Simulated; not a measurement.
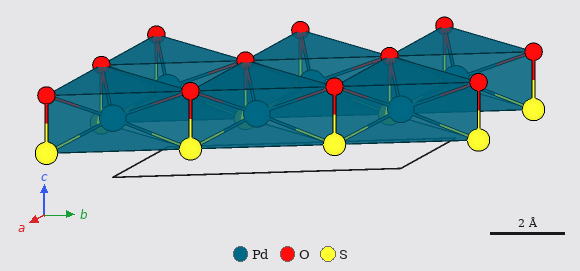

This is the input geometry for a relaxation of a slab of composition PdSO. A polyhedral model of the 1 × 2 repeat of the cell, outlined in the plane, without the vacuum, seen slightly off an axis.

Case: biaxial strain +0.020, atoms relaxed.

The calculation used DFT PBE+D3(BJ), scalar-relativistic, plane waves, PAW.

Input
```yaml
crystal:
  lattice:
    - [3.9743165691, 0.0, 0.0]
    - [-1.9871582845, 3.4418591115, 0.0]
    - [0.0, 0.0, 32.0]
  atoms:
    - { symbol: Pd, position: [0.0, 0.0, 0.4968430533] }
    - { symbol: O, position: [0.3333333333, 0.6666666667, 0.5269334437] }
    - { symbol: S, position: [0.3333333333, 0.6666666667, 0.4762235031] }
  periodic: [true, true, false]
basis:
  ecutwfc: 420
kpoints:
  mp_grid: { grid: [12, 12, 1] }
  band_path:
    path:
      - [0, 0, 0]
      - [0.5, 0, 0]
      - [0.333333333333, 0.333333333333, 0]
      - [0, 0, 0]
    npoints: 8
hamiltonian:
  xc: pbe
  dispersion: d3bj
scf:
  occupations: { method: gaussian, width: 0.1 }
output:
  forces: true
  stress: true
  eigenvalues: true
relax:
  adjacent_minimum: "off"
  f_tol: 0.01
  max_steps: 40
```

Q: What does the optimiser find from here?

A: Over 3 accepted moves (4 points after the start) the energy falls by 5.7 meV per cell of the calculation. The largest force component goes from 0.44 to 0.0024 eV/Å. 1 step only repeated the SCF at the same geometry. Pd1 moves most relative to the layer's centre: 0.026 Å along the normal (−c). Largest moves by element: Pd 0.026 Å, S 0.021 Å, O 0.005 Å. The cell stays as it was. Some distances before and after: O2–S3 1.623 → 1.606 Å, Pd1–S3 2.388 → 2.375 Å, Pd1–O2 2.488 → 2.500 Å. The run took about 50 core-seconds on a shared host.

Final geometry:

```
Pd O S
1.0
     3.97432    0.00000    0.00000
    -1.98716    3.44186    0.00000
     0.00000    0.00000   32.00000
Pd O S
1 1 1
Direct
  0.00000 0.00000 0.49604
  0.33333 0.66667 0.52708
  0.33333 0.66667 0.47688
```
